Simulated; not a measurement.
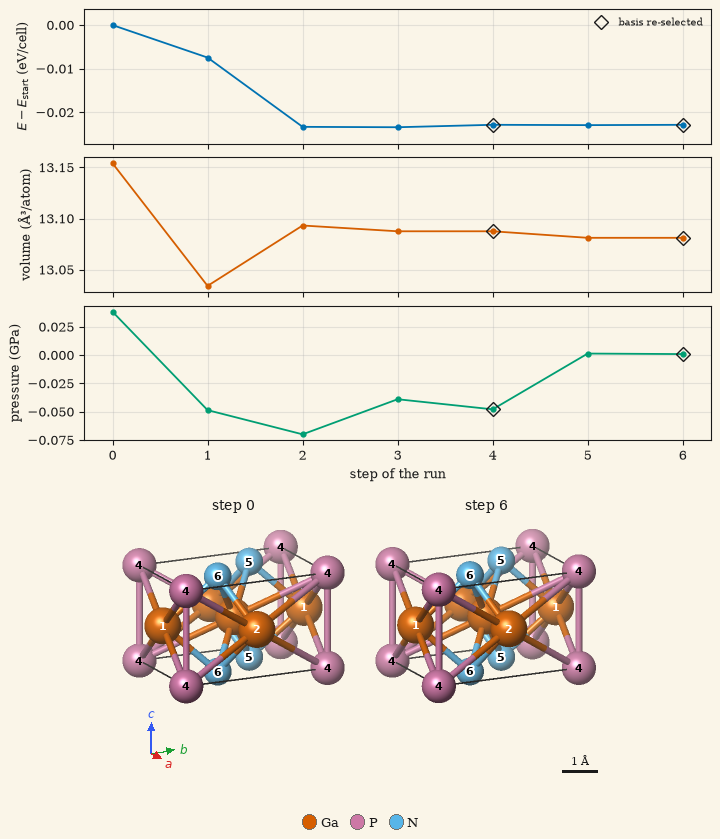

First and last geometry of a relaxation of crystalline Ga$_{3}$PN$_{2}$ (a generated structure, set up in P6/mmm), with the history of the run. A ball-and-stick model of the cell of the calculation, seen slightly off an axis.

The calculation used DFT PBE, scalar-relativistic, plane waves, PAW. (plane-wave cutoff 420 eV; k-point mesh 12 × 12 × 14; occupations gaussian; smearing width 0.1 eV; no spin polarisation; cell and atoms relaxed; force threshold 0.01 eV/Å; at most 80 steps)

Q: Did the run converge, and what did it change?

A: It converged. Over 4 accepted moves (6 points after the start) the energy falls by 22.9 meV per cell of the calculation. All forces vanish by symmetry, so only the cell relaxes. The pressure goes from 0.04 to 0.00 GPa. At 2 points the geometry stayed and the basis and grid were re-selected for the new cell (energy shift of 0.6 meV per cell of the calculation at most each time). The atoms keep their places relative to the cell (all moves are under 0.005 Å). The drawn cell changes as follows: a = b 5.704 → 5.654 Å (−0.9 %), c 2.801 → 2.835 Å (+1.2 %); the volume changes by −0.6 %. Some distances before and after: P–P 2.801 → 2.835 Å, Ga–P 3.177 → 3.162 Å. The space group stays P6/mmm (No. 191).

Time and hardware: the PBE cell relaxation behind this (6 atoms in its input) needed 1.8 min on one thread of AMD EPYC 7R43 (Zen 3), with a peak memory of 0.63 GiB. The command was `dft run input.yaml --threads 1 --pin off --max-ram 2560MiB --backend cpu --events-out ev --progress --plain --runs-dir out`. The host was shared, and the program was a development build.
